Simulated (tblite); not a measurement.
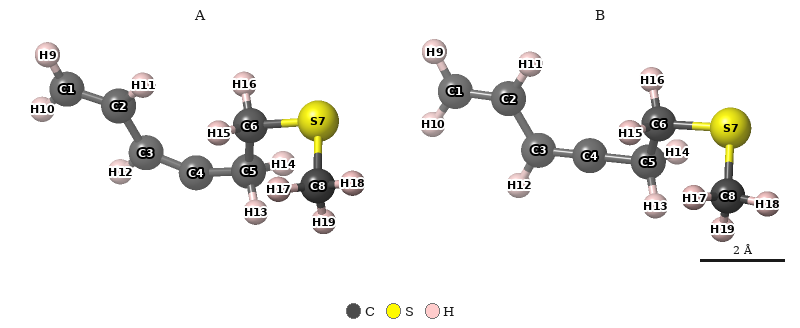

Two geometries of C$_{7}$H$_{11}$S (multiplicity 2), drawn at one scale. One is the start of a relaxation, the other its converged end. The picture is a ball-and-stick view, seen at a tilt.

Level of theory: tblite 0.8.0, GFN2-xTB geometry optimisation, gas phase. 

**Which of the two is the end point?**

Structure A is the relaxed one. H9 moves most after the best rigid fit: 0.87 Å. By element the largest moves are H 0.87 Å, C 0.62 Å, S 0.35 Å. Among the contacts that change: C4–C5 1.475 → 1.447 Å, C2–C3 1.437 → 1.464 Å, C1–C2 1.351 → 1.326 Å, C6–H16 1.107 → 1.089 Å. Among the angles between lasting bonds that change: C3–C4–C5 178.6° → 149.6°, C2–C3–C4 120.4° → 127.9°, C2–C3–H12 120.3° → 113.3°. The energy falls by 0.256 eV in 106 geometry steps.

The GFN2-xTB geometry optimisation behind this (19 atoms in its input) needed 0.62 s of wall time on one thread of Arm Neoverse V2, with a peak memory of 0.18 GiB. The host was shared, so the time is rough.
